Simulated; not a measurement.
## Geometry relaxation, with input and output: ZrHClF$_{4}$

System: ZrHClF$_{4}$.
Method: RHF/def2-SVP.

The input holds or restrains some coordinates. It belongs to a series of runs on one base structure; here: pulled along the bonds that form and break, towards end A.

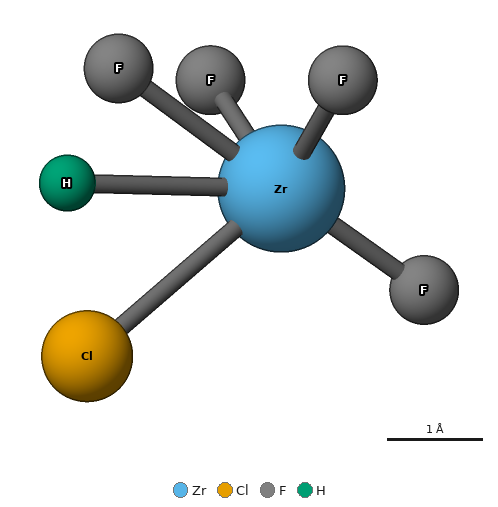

Figure 1. The structure as given in the input (ball-and-stick view, seen at a tilt). Sticks mark near contacts. Bond lengths as drawn: Cl–Zr 2.87 Å, F–Zr 1.98 to 2.28 Å and H–Zr 2.49 Å.

Key numbers

```json
{"quantity": "outcome", "value": "converged under the restraints of the input"}
{"quantity": "total energy", "value": "−24605.5887 eV"}
{"quantity": "mean-field energy", "value": "−24605.5887 eV"}
{"quantity": "largest force (length of the vector) at the end, held atoms and coordinates included", "value": "1.133 eV/Å"}
{"quantity": "hardware", "value": "2 threads of Arm Neoverse N1, 24 GiB of memory available, shared host"}
{"quantity": "wall time", "value": "26 s (CPU time 49 s)"}
{"quantity": "peak memory", "value": "0.24 GiB"}
```

Input
```yaml
crystal:
  periodic: [false, false, false]
  atoms:
    - { symbol: Zr, position_ang: [0.0, 0.0, 0.0] }
    - { symbol: Cl, position_ang: [0.0, 0.0, 2.87] }
    - { symbol: F, position_ang: [1.8671, 0.0, -0.6593] }
    - { symbol: F, position_ang: [-0.9326, 1.6157, -0.6593] }
    - { symbol: F, position_ang: [-0.9326, -1.6157, -0.6593] }
    - { symbol: F, position_ang: [-2.1637, 0.0, 0.7189] }
    - { symbol: H, position_ang: [-1.5793, 0.0, 1.9315] }
basis:
  gaussian: { orbitals: def2-SVP }
hamiltonian:
  xc: hf
relax:
  f_tol: 0.15
  max_steps: 25
  restrain:
    - { distance: [0, 5], at: 3.18, k: 30.0 }
    - { distance: [6, 1], at: 2.57, k: 30.0 }
    - { distance: [0, 1], at: 2.52, k: 30.0 }
    - { distance: [6, 5], at: 0.92, k: 30.0 }
```

Launched with:
```bash
dft run input.yaml --threads 2 --pin off --max-ram 3072MiB --backend cpu --events-out ev --progress --plain --runs-dir out
```

The program's output
```
The last accepted step is kept in [file] (removed where the run ends without a failure and the disk answers)
Engine: dft, aarch64-unknown-linux-gnu
Functional definition: HF
  exchange = exact_x
  correlation = 0
1134 factors; integrals over basis functions are off by at most 2.4e-4 eV
mean field evaluation 1: about -24595.0675 eV, gradient 6.2e1 eV
mean field evaluation 2: about -24595.1761 eV, gradient 6.2e1 eV
mean field evaluation 4: about -24602.6325 eV, gradient 2.7e0 eV
mean field evaluation 8: about -24602.6926 eV, gradient 1.4e-1 eV
mean field -24602.69270705 eV, -904.1322806799 hartree, gradient 7.2e-6 eV, S^2 0.000000; 0 other end points of the search recorded, 0 dependent functions left out
the calculation of the forces begins
reference -24602.69270705 eV, -904.1322806799 hartree; 33, 33 occupied and 77, 77 virtual orbitals, 1134 factors
relax step   1: F+E_penalty+E_count = -24602.69270705 eV  Δ(F+E_penalty+E_count) = +0.000e0 eV  max|allowed force component| = 4.751e0 eV/Å  E_restraint = 24.76746109 eV  max|allowed force component, restraints' pulls added| = 2.547e1 eV/Å  Δτ_max = 0.0000 Å  (43 SCF iters, accepted)
  distance Zr 0 - F 5 = 2.2800 Å
  distance H 6 - Cl 1 = 1.8371 Å
  distance Zr 0 - Cl 1 = 2.8700 Å
  distance H 6 - F 5 = 1.3461 Å
these checks for a lower state are left out or cut short: starts, cluster_reference, orbital_swaps, neighbouring_geometries, increment
1134 factors; integrals over basis functions are off by at most 6.4e-4 eV
mean field evaluation 16: about -24602.4300 eV, gradient 1.7e1 eV
mean field -24603.55364155 eV, -904.1639194395 hartree, gradient 1.5e-5 eV, S^2 0.000000; 0 other end points of the search recorded, 0 dependent functions left out
the calculation of the forces begins
reference -24603.55364155 eV, -904.1639194395 hartree; 33, 33 occupied and 77, 77 virtual orbitals, 1134 factors
relax step   2: F+E_penalty+E_count = -24603.55364155 eV  Δ(F+E_penalty+E_count) = -8.609e-1 eV  max|allowed force component| = 5.427e0 eV/Å  E_restraint = 10.80771905 eV  max|allowed force component, restraints' pulls added| = 1.889e1 eV/Å  Δτ_max = 0.1930 Å  (39 SCF iters, accepted)
  distance Zr 0 - F 5 = 2.5604 Å
  distance H 6 - Cl 1 = 2.1004 Å
  distance Zr 0 - Cl 1 = 2.7952 Å
  distance H 6 - F 5 = 1.1209 Å
these checks for a lower state are left out or cut short: starts, cluster_reference, orbital_swaps, neighbouring_geometries, increment
1134 factors; integrals over basis functions are off by at most 1.0e-3 eV
mean field evaluation 32: about -24604.3965 eV, gradient 2.4e-4 eV
mean field -24604.39646077 eV, -904.1948924742 hartree, gradient 1.4e-5 eV, S^2 0.000000; 0 other end points of the search recorded, 0 dependent functions left out
the calculation of the forces begins
reference -24604.39646077 eV, -904.1948924742 hartree; 33, 33 occupied and 77, 77 virtual orbitals, 1134 factors
relax step   3: F+E_penalty+E_count = -24604.39646077 eV  Δ(F+E_penalty+E_count) = -8.428e-1 eV  max|allowed force component| = 6.400e0 eV/Å  E_restraint = 3.50789312 eV  max|allowed force component, restraints' pulls added| = 1.070e1 eV/Å  Δτ_max = 0.1947 Å  (39 SCF iters, accepted)
  distance Zr 0 - F 5 = 2.7824 Å
  distance H 6 - Cl 1 = 2.3557 Å
  distance Zr 0 - Cl 1 = 2.6926 Å
  distance H 6 - F 5 = 0.9116 Å
these checks for a lower state are left out or cut short: starts, cluster_reference, orbital_swaps, neighbouring_geometries, increment
1134 factors; integrals over basis functions are off by at most 1.0e-3 eV
mean field -24605.07261062 eV, -904.2197405231 hartree, gradient 1.3e-5 eV, S^2 0.000000; 0 other end points of the search recorded, 0 dependent functions left out
the calculation of the forces begins
reference -24605.07261062 eV, -904.2197405231 hartree; 33, 33 occupied and 77, 77 virtual orbitals, 1134 factors
relax step   4: F+E_penalty+E_count = -24605.07261062 eV  Δ(F+E_penalty+E_count) = -6.761e-1 eV  max|allowed force component| = 3.608e0 eV/Å  E_restraint = 0.58350252 eV  max|allowed force component, restraints' pulls added| = 5.963e0 eV/Å  Δτ_max = 0.1948 Å  (37 SCF iters, accepted)
  distance Zr 0 - F 5 = 3.0009 Å
  distance H 6 - Cl 1 = 2.5047 Å
  distance Zr 0 - Cl 1 = 2.5595 Å
  distance H 6 - F 5 = 0.8888 Å
these checks for a lower state are left out or cut short: starts, cluster_reference, orbital_swaps, neighbouring_geometries, increment
1134 factors; integrals over basis functions are off by at most 1.0e-3 eV
mean field -24605.43668976 eV, -904.2331201847 hartree, gradient 1.2e-5 eV, S^2 0.000000; 0 other end points of the search recorded, 0 dependent functions left out
the calculation of the forces begins
reference -24605.43668976 eV, -904.2331201847 hartree; 33, 33 occupied and 77, 77 virtual orbitals, 1134 factors
relax step   5: F+E_penalty+E_count = -24605.43668976 eV  Δ(F+E_penalty+E_count) = -3.641e-1 eV  max|allowed force component| = 1.341e0 eV/Å  E_restraint = 0.03180256 eV  max|allowed force component, restraints' pulls added| = 5.875e-1 eV/Å  Δτ_max = 0.1945 Å  (37 SCF iters, accepted)
  distance Zr 0 - F 5 = 3.1541 Å
  distance H 6 - Cl 1 = 2.5856 Å
  distance Zr 0 - Cl 1 = 2.4875 Å
  distance H 6 - F 5 = 0.9077 Å
these checks for a lower state are left out or cut short: starts, cluster_reference, orbital_swaps, neighbouring_geometries, increment
1134 factors; integrals over basis functions are off by at most 1.1e-3 eV
mean field evaluation 64: about -24605.5728 eV, gradient 1.2e-5 eV
mean field -24605.57278974 eV, -904.2381217665 hartree, gradient 1.2e-5 eV, S^2 0.000000; 0 other end points of the search recorded, 0 dependent functions left out
the calculation of the forces begins
reference -24605.57278974 eV, -904.2381217665 hartree; 33, 33 occupied and 77, 77 virtual orbitals, 1134 factors
relax step   6: F+E_penalty+E_count = -24605.57278974 eV  Δ(F+E_penalty+E_count) = -1.361e-1 eV  max|allowed force component| = 1.130e0 eV/Å  E_restraint = 0.02580240 eV  max|allowed force component, restraints' pulls added| = 3.772e-1 eV/Å  Δτ_max = 0.2000 Å  (38 SCF iters, accepted)
  distance Zr 0 - F 5 = 3.1631 Å
  distance H 6 - Cl 1 = 2.5635 Å
  distance Zr 0 - Cl 1 = 2.4848 Å
  distance H 6 - F 5 = 0.9075 Å
these checks for a lower state are left out or cut short: starts, cluster_reference, orbital_swaps, neighbouring_geometries, increment
1135 factors; integrals over basis functions are off by at most 1.1e-3 eV
mean field -24605.56942509 eV, -904.2379981179 hartree, gradient 1.3e-5 eV, S^2 0.000000; 0 other end points of the search recorded, 0 dependent functions left out
the calculation of the forces begins
reference -24605.56942509 eV, -904.2379981179 hartree; 33, 33 occupied and 77, 77 virtual orbitals, 1135 factors
relax step   7: F+E_penalty+E_count = -24605.56942509 eV  Δ(F+E_penalty+E_count) = +3.365e-3 eV  max|allowed force component| = 1.257e0 eV/Å  E_restraint = 0.03034703 eV  max|allowed force component, restraints' pulls added| = 1.350e0 eV/Å  Δτ_max = 0.1862 Å  (37 SCF iters, rejected (line search))
  distance Zr 0 - F 5 = 3.1828 Å
  distance H 6 - Cl 1 = 2.5972 Å
  distance Zr 0 - Cl 1 = 2.4849 Å
  distance H 6 - F 5 = 0.9266 Å
these checks for a lower state are left out or cut short: starts, cluster_reference, orbital_swaps, neighbouring_geometries, increment
1134 factors; integrals over basis functions are off by at most 1.1e-3 eV
mean field -24605.58867112 eV, -904.2387053966 hartree, gradient 1.3e-5 eV, S^2 0.000000; 0 other end points of the search recorded, 0 dependent functions left out
the calculation of the forces begins
reference -24605.58867112 eV, -904.2387053966 hartree; 33, 33 occupied and 77, 77 virtual orbitals, 1134 factors
relax step   8: F+E_penalty+E_count = -24605.58867112 eV  Δ(F+E_penalty+E_count) = -1.588e-2 eV  max|allowed force component| = 1.089e0 eV/Å  E_restraint = 0.02047505 eV  max|allowed force component, restraints' pulls added| = 7.302e-2 eV/Å  Δτ_max = 0.0931 Å  (38 SCF iters, accepted)
  distance Zr 0 - F 5 = 3.1680 Å
  distance H 6 - Cl 1 = 2.5701 Å
  distance Zr 0 - Cl 1 = 2.4863 Å
  distance H 6 - F 5 = 0.9109 Å
1134 factors; integrals over basis functions are off by at most 1.1e-3 eV
mean field evaluation 96: about -24599.4080 eV, gradient 5.8e1 eV
```

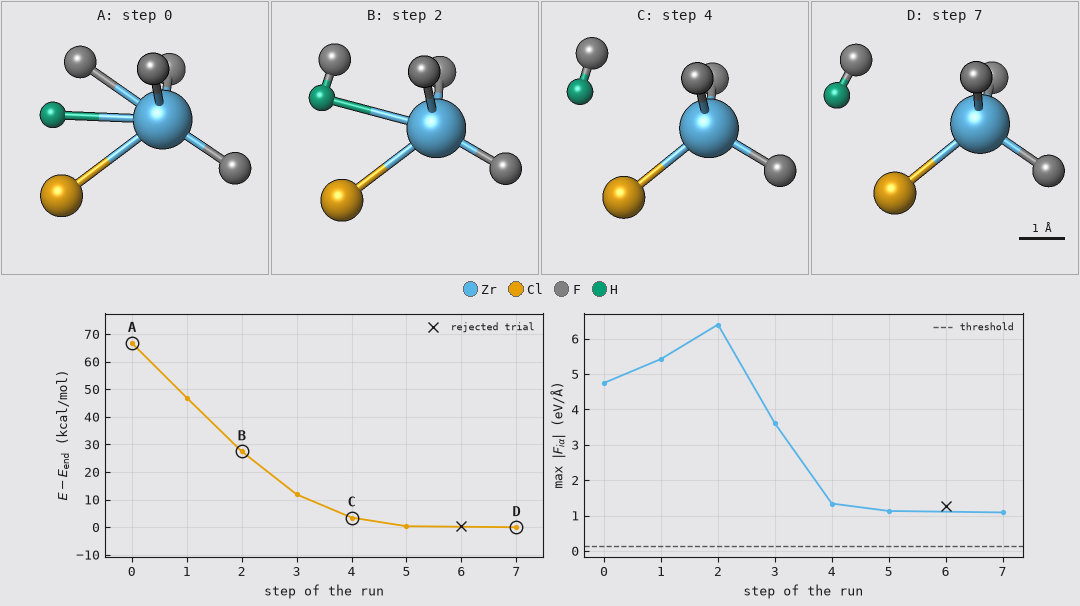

Figure 2. Frames of the restrained relaxation (ball-and-stick view, seen on its broad side) above the curves, on which the letters mark them (the first geometry is step 0 here and step 1 in the log).

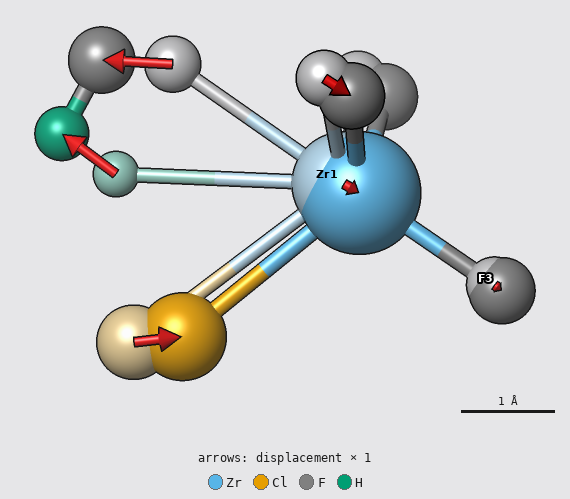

Figure 3. Start (faint) and end (solid) with the displacements as red arrows, at true length (ball-and-stick view, seen on its broad side). The two geometries are laid on each other by the best rigid fit. After 7 geometry steps the energy has fallen by 66.8 kcal/mol. The largest force component goes from 4.8 to 1.1 eV/Å. The line search rejected the trial step at point 6 (counted from 0) and went back. The largest move after the best rigid fit is that of F6, 0.78 Å. By element the largest moves are F 0.78 Å, H 0.74 Å, Cl 0.53 Å, Zr 0.20 Å. Among the contacts that change: Zr1–F6 2.280 → 3.168 Å, Zr1–H7 2.495 → 3.318 Å, F6–H7 1.346 → 0.911 Å, Zr1–Cl2 2.870 → 2.486 Å. New bonds form: F6–H7 (1.35 → 0.91 Å). Bonds break: Zr1–F6 (2.28 → 3.17 Å). Among the angles that change: F3–Zr1–F4 109.5° → 105.8°, Cl2–Zr1–F4 109.5° → 112.8°, F4–Zr1–F5 109.5° → 112.1°. (Atoms are counted from 1 in the order of the input.)

```
mean field -24605.58867112 eV, -904.2387053966 hartree, gradient 1.3e-5 eV, S^2 0.000000; 1 other end points of the search recorded, 0 dependent functions left out
the calculation of the forces begins
reference -24605.58867112 eV, -904.2387053966 hartree; 33, 33 occupied and 77, 77 virtual orbitals, 1134 factors
Total energy: -24605.58867112 eV, -904.2387053966 hartree
Atom 0 at     0.195687    -0.000000    -0.058420 Å, force    -0.313214    -0.000000     1.089208 eV/Å
Atom 1 at     0.223895     0.000000     2.427689 Å, force     0.023022     0.000000    -0.990163 eV/Å
Atom 2 at     1.993247    -0.000000    -0.625879 Å, force     0.007057    -0.000000     0.005764 eV/Å
Atom 3 at    -0.572392     1.566395    -0.781120 Å, force     0.017135    -0.014852    -0.000499 eV/Å
Atom 4 at    -0.572392    -1.566395    -0.781120 Å, force     0.017135     0.014852    -0.000499 eV/Å
Atom 5 at    -2.683975    -0.000000     1.262041 Å, force     0.422453    -0.000000     0.092375 eV/Å
Atom 6 at    -2.325171    -0.000000     2.099309 Å, force    -0.173590     0.000000    -0.196185 eV/Å
Dipole moment:    -0.013973    -0.000000     0.198052 e Å
```

Trajectory as extended XYZ (Å, eV, eV/Å), 8 frames, from step=1 to step=8
```
7
Properties=species:S:1:pos:R:3:forces:R:3 step=1 energy=-24602.69271
Zr    0.0000    0.0000    0.0000   -2.9733   0.0000  -1.1424
Cl    0.0000    0.0000    2.8700   -1.3902   0.0000  -2.7934
F     1.8671    0.0000   -0.6593   -2.1624   0.0000   0.8751
F    -0.9326    1.6157   -0.6593    2.3055  -1.6962   0.3989
F    -0.9326   -1.6157   -0.6593    2.3055   1.6962   0.3989
F    -2.1637    0.0000    0.7189    2.9318   0.0000   4.7509
H    -1.5793    0.0000    1.9315   -1.0169   0.0000  -2.4879
7
Properties=species:S:1:pos:R:3:forces:R:3 step=2 energy=-24603.55364
Zr    0.1177    0.0000    0.0236   -4.8829   0.0000  -0.0662
Cl    0.1135    0.0000    2.8188   -0.2461   0.0000  -2.7496
F     1.8671    0.0000   -0.6576   -0.0862   0.0000   0.0870
F    -0.9021    1.5904   -0.6512    2.3648  -2.1130   0.7772
F    -0.9021   -1.5904   -0.6512    2.3648   2.1130   0.7772
F    -2.3059    0.0000    0.8494    3.9188   0.0000   5.4267
H    -1.7292    0.0000    1.8106   -3.4333   0.0000  -4.2523
7
Properties=species:S:1:pos:R:3:forces:R:3 step=3 energy=-24604.39646
Zr    0.2093    0.0000    0.0508   -6.4004   0.0000   0.6620
Cl    0.2203    0.0000    2.7434    0.0372   0.0000  -2.6105
F     1.8848    0.0000   -0.6638    1.7308   0.0000  -0.6758
F    -0.8686    1.5577   -0.6366    2.3185  -2.1163   0.9469
F    -0.8686   -1.5577   -0.6366    2.3185   2.1163   0.9469
F    -2.4178    0.0000    0.9674    0.7035   0.0000   0.2229
H    -1.9004    0.0000    1.7179   -0.7081   0.0000   0.5077
7
Properties=species:S:1:pos:R:3:forces:R:3 step=4 energy=-24605.07261
Zr    0.2373    0.0000    0.0592   -3.6082   0.0000   0.6025
Cl    0.3084    0.0000    2.6178   -0.0957   0.0000  -1.8610
F     1.9336    0.0000   -0.6796    0.9842   0.0000  -0.3779
F    -0.7952    1.5040   -0.6087    1.3514  -1.0452   0.5609
F    -0.7952   -1.5040   -0.6087    1.3514   1.0452   0.5609
F    -2.5989    0.0000    1.0394   -0.2853   0.0000  -0.9601
H    -2.0310    0.0000    1.7231    0.3023   0.0000   1.4747
7
Properties=species:S:1:pos:R:3:forces:R:3 step=5 energy=-24605.43669
Zr    0.2485    0.0000    0.0054   -0.7162   0.0000   1.3406
Cl    0.3181    0.0000    2.4920   -0.0846   0.0000  -1.1068
F     1.9895    0.0000   -0.7004    0.3538   0.0000  -0.1663
F    -0.7018    1.5004   -0.5993    0.1436   0.3490  -0.1586
F    -0.7018   -1.5004   -0.5993    0.1436  -0.3490  -0.1586
F    -2.7090    0.0000    1.1016    0.5060   0.0000   0.0812
H    -2.1846    0.0000    1.8425   -0.3463   0.0000   0.1685
7
Properties=species:S:1:pos:R:3:forces:R:3 step=6 energy=-24605.57279
Zr    0.2007    0.0000   -0.0474   -0.1069   0.0000   1.1303
Cl    0.2541    0.0000    2.4369   -0.0496   0.0000  -1.0212
F     1.9988    0.0000   -0.6384   -0.1813   0.0000   0.0279
F    -0.6105    1.5613   -0.7235    0.0373   0.0631  -0.0686
F    -0.6105   -1.5613   -0.7235    0.0373  -0.0631  -0.0686
F    -2.6983    0.0000    1.2177    0.4217   0.0000  -0.0775
H    -2.2754    0.0000    2.0207   -0.1585   0.0000   0.0777
7
Properties=species:S:1:pos:R:3:forces:R:3 step=7 energy=-24605.56943 accepted=F
Zr    0.2080    0.0000   -0.0881   -0.2654   0.0000   1.2574
Cl    0.1974    0.0000    2.3968    0.1481   0.0000  -0.9734
F     2.0181    0.0000   -0.6281   -0.0907   0.0000   0.0084
F    -0.5551    1.5771   -0.7942    0.0114  -0.0336  -0.0452
F    -0.5551   -1.5771   -0.7942    0.0114   0.0336  -0.0452
F    -2.6646    0.0000    1.2827    0.5456   0.0000   1.0300
H    -2.3897    0.0000    2.1676   -0.3604   0.0000  -1.2319
7
Properties=species:S:1:pos:R:3:forces:R:3 step=8 energy=-24605.58867
Zr    0.1957    0.0000   -0.0584   -0.3132   0.0000   1.0892
Cl    0.2239    0.0000    2.4277    0.0230   0.0000  -0.9902
F     1.9932    0.0000   -0.6259    0.0071   0.0000   0.0058
F    -0.5724    1.5664   -0.7811    0.0171  -0.0149  -0.0005
F    -0.5724   -1.5664   -0.7811    0.0171   0.0149  -0.0005
F    -2.6840    0.0000    1.2620    0.4225   0.0000   0.0924
H    -2.3252    0.0000    2.0993   -0.1736   0.0000  -0.1962
```
